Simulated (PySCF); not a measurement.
NMR shielding calculation of C$_{3}$H$_{8}$O

- system: C$_{3}$H$_{8}$O, SMILES CCCO
- method: GIAO PBE0/pcSseg-1 NMR shielding, non-relativistic, gas phase (PySCF 2.14.0)

The geometry comes from this level: PBE0-D3(BJ)/def2-SVP. Figures and captions count atoms from 1; the log counts them from 0 in places.

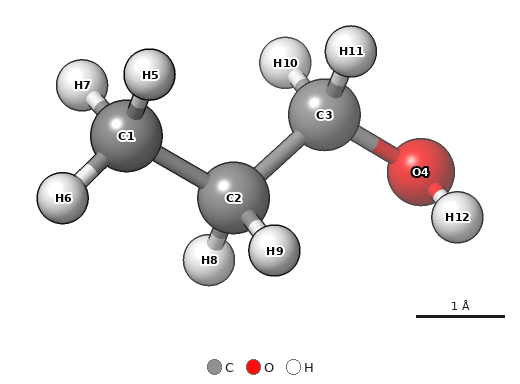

**Figure 1.** The input geometry (ball-and-stick view, seen at a tilt; atoms are numbered from 1 in the order of the input). Bond lengths as drawn: C–C 1.52 Å, C–H 1.10 to 1.11 Å, C–O 1.40 Å and H–O 0.96 Å.

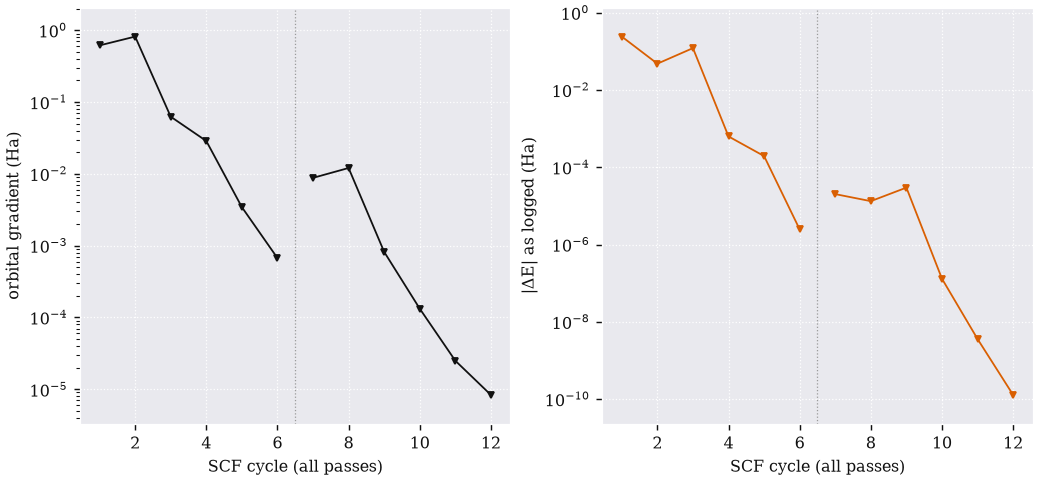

**Figure 2.** Convergence of the self-consistent field: orbital gradient and size of the energy change against the SCF cycle. The dotted line marks the change from a coarse to the final integration grid. The first 6 cycles use a coarse grid, the final grid takes over at cycle 7, and the field converges after 12 cycles in all.

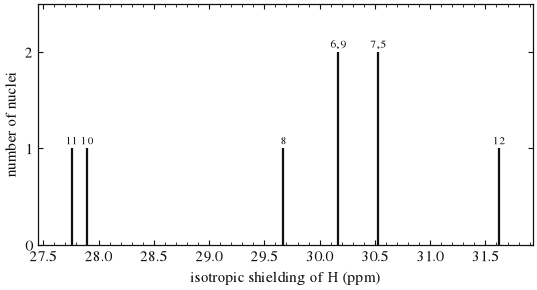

**Figure 3.** Isotropic shieldings of the hydrogen nuclei in this fixed geometry, labelled by atom number; shielding grows to the right, so chemical shift grows to the left. The least shielded is H11 (27.8 ppm), the most shielded H12 (31.6 ppm).

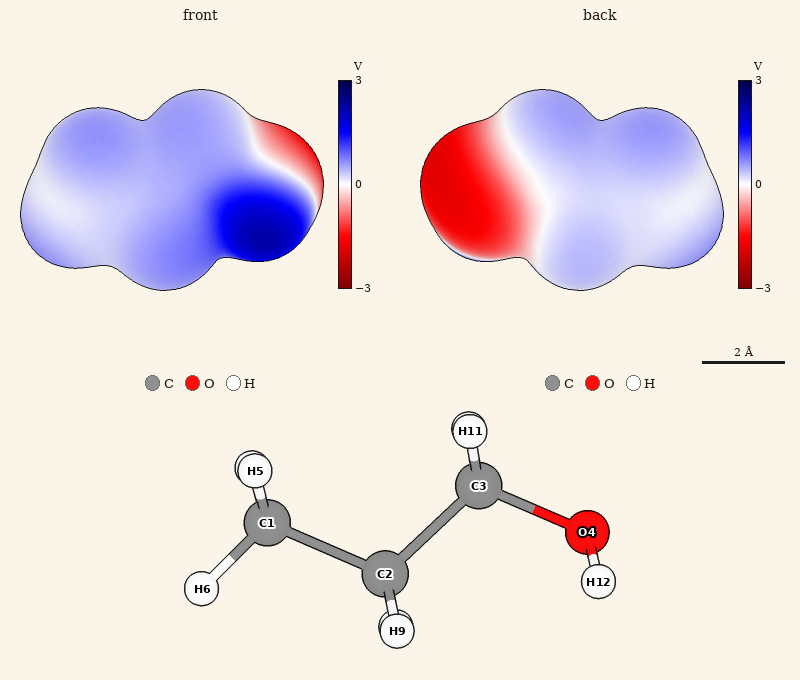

**Figure 4.** The electrostatic potential painted on the density surface at 0.002 e/bohr³, seen at a tilt and from behind; the colour scale runs from red (negative) to blue (positive). The bare structure is drawn below in the same view.

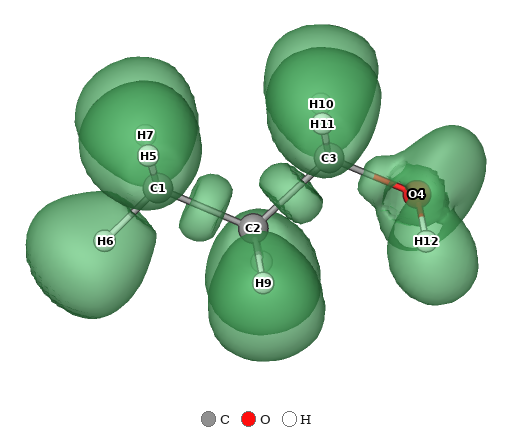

**Figure 5.** Isosurface of the ELF at 0.75 (green), seen face on. Only the valence region is drawn (cores and ρ < 0.01 e/Å³ removed). Along the contacts the grid gives the following. C–O (1.40 Å): the ELF peaks at about 0.90 between the atoms (a polar covalent bond).

These pictures come from the run below.

## Input
```
{"job": {"xc": "PBE0", "basis": "pcSseg-1", "kind": "nmr", "pop": true}, "charge": 0, "multiplicity": 1}
C     -1.486977    -0.189053    -0.276349
C      0.008434    -0.456761    -0.299055
C      0.822426     0.631069     0.382903
O      2.205462     0.416319     0.309438
H     -1.866181    -0.103129     0.754919
H     -2.049604    -0.995744    -0.769238
H     -1.732237     0.751206    -0.796307
H      0.370179    -0.557534    -1.336067
H      0.221554    -1.423308     0.195211
H      0.632794     1.598076    -0.111618
H      0.477617     0.747377     1.432566
H      2.397733    -0.419204     0.748186
```

The first line tells a small driver script what to run in PySCF; the rest is the geometry in Å.

Command:
```bash
OMP_NUM_THREADS=1 python <driver script> task.json out
```

## What the program printed
```
coarse grid: 9304 points
cycle   1  E = -193.9915688020  dE =  2.414e-01  |g| = 6.163e-01  |ddm| = 2.748e+00
cycle   2  E = -193.9435727961  dE =  4.800e-02  |g| = 8.181e-01  |ddm| = 1.116e+00
cycle   3  E = -194.0650097547  dE = -1.214e-01  |g| = 6.262e-02  |ddm| = 6.913e-01
cycle   4  E = -194.0656389411  dE = -6.292e-04  |g| = 2.872e-02  |ddm| = 6.052e-02
cycle   5  E = -194.0658339845  dE = -1.950e-04  |g| = 3.440e-03  |ddm| = 2.456e-02
cycle   6  E = -194.0658364547  dE = -2.470e-06  |g| = 6.716e-04  |ddm| = 2.894e-03
final grid: 87808 points
cycle   7  E = -194.1000385885  dE = -2.022e-05  |g| = 8.796e-03  |ddm| = 1.703e-02
cycle   8  E = -194.1000252982  dE =  1.329e-05  |g| = 1.207e-02  |ddm| = 1.421e-02
cycle   9  E = -194.1000550781  dE = -2.978e-05  |g| = 8.184e-04  |ddm| = 8.442e-03
cycle  10  E = -194.1000552087  dE = -1.306e-07  |g| = 1.324e-04  |ddm| = 7.009e-04
cycle  11  E = -194.1000552123  dE = -3.600e-09  |g| = 2.493e-05  |ddm| = 1.182e-04
cycle  12  E = -194.1000552124  dE = -1.286e-10  |g| = 8.319e-06  |ddm| = 2.652e-05
converged SCF energy = -194.1000552124

GIAO shielding tensors (ppm)
atom      isotropic    diamagn.    paramagn.     s11        s22        s33       span
  0 C      173.504     247.152     -73.648    166.153    167.835    186.524     20.371
  1 C      153.067     248.343     -95.276    135.986    153.735    169.479     33.494
  2 C      116.335     244.486    -128.151     83.854    106.598    158.553     74.699
  3 O      289.936     386.723     -96.787    253.628    290.588    325.592     71.965
  4 H       30.542      29.758       0.784     26.504     28.550     36.573     10.070
  5 H       30.148      28.676       1.472     25.904     27.523     37.019     11.115
  6 H       30.521      29.575       0.947     26.355     28.460     36.749     10.395
  7 H       29.673      30.827      -1.154     25.949     28.870     34.200      8.250
  8 H       30.182      31.583      -1.401     26.364     29.623     34.560      8.196
  9 H       27.896      29.610      -1.713     23.612     28.885     31.193      7.580
 10 H       27.760      30.308      -2.548     22.997     28.768     31.517      8.520
 11 H       31.625      31.757      -0.132     23.168     29.412     42.295     19.127
```

## Key numbers

- outcome: converged
- total energy: −194.100055 hartree
- HOMO: −7.71 eV
- LUMO: 1.41 eV
- dipole moment: 1.71 D
- isotropic shielding, C: 116.3 to 173.5 ppm
- isotropic shielding, O: 289.9 ppm
- isotropic shielding, H: 27.8 to 31.6 ppm
- hardware: 1 CPU thread, shared host
- wall time: 14 s
- peak memory: 0.51 GiB

Hardware used: one thread of Arm Neoverse N1. The machine was shared with other jobs.
